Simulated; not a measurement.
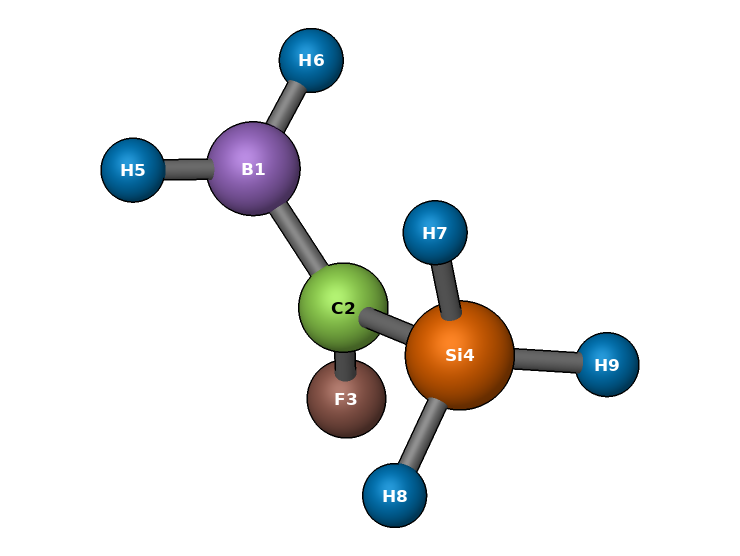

The questions are on Mulliken charges. The species has charge +1 and is a spin singlet. The computed structure is the end point of a PBE0-D4/def2-TZVP optimisation. No frequency run is at hand to confirm it as a minimum. Level of theory: RKS PBE0-D4/def2-TZVP.

Which atom carries the highest charge (most positive or least negative)?

Answer. C2 (0.28 e).

And the lowest?

Answer. B1 (−0.02 e).

List the Mulliken charges.

| atom | value (e) |
| --- | --- |
| B1 | −0.02 |
| C2 | 0.28 |
| F3 | 0.02 |
| Si4 | 0.13 |
| H5 | 0.16 |
| H6 | 0.16 |
| H7 | 0.07 |
| H8 | 0.10 |
| H9 | 0.10 |

Mulliken values depend strongly on the basis set and can even reverse the polarity of a bond.

Run time: the PBE0-D4/def2-TZVP relaxation behind this (9 atoms in its input) took 1.7 min of wall time on 2 threads of Intel Xeon Platinum 8259CL. The host was shared with other jobs. The program was a development build.
